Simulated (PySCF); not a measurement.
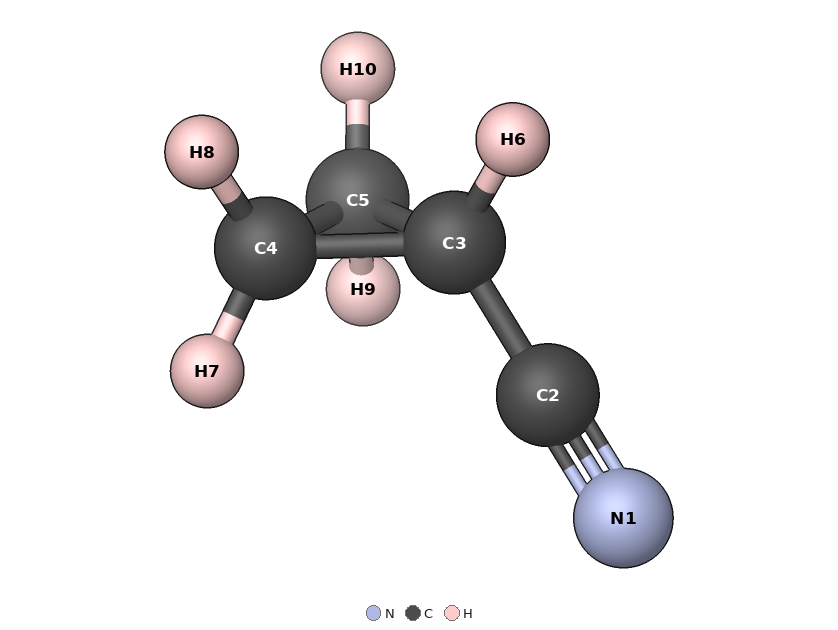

The geometry was computed by an optimisation with PBE0-D3(BJ)/def2-SVP. No frequency run is at hand to confirm it as a minimum. Electric field gradients from the ground-state density, PBE0/def2-SVP (PySCF 2.14.0), non-relativistic apart from any core potentials.

Give the largest field-gradient component, the quadrupole coupling constant and the asymmetry for 14N at N1 (Q = 20.44 mb), 2H at H6 (Q = 2.86 mb), 2H at H7 (Q = 2.86 mb), 2H at H8 (Q = 2.86 mb).

```json
{"atom": "N1", "V_zz (a.u.)": "−0.780", "e²qQ/h (MHz)": "−3.75", "η": "0.19"}
{"atom": "H6", "V_zz (a.u.)": "0.309", "e²qQ/h (MHz)": "0.208", "η": "0.10"}
{"atom": "H7", "V_zz (a.u.)": "0.312", "e²qQ/h (MHz)": "0.210", "η": "0.07"}
{"atom": "H8", "V_zz (a.u.)": "0.314", "e²qQ/h (MHz)": "0.211", "η": "0.07"}
```

The PBE0/def2-SVP NMR shielding run behind this (10 atoms in its input) took 9.2 s of wall time on one thread of Arm Neoverse N1, with a peak memory of 0.48 GiB. The host was shared with other jobs, which can slow a run.
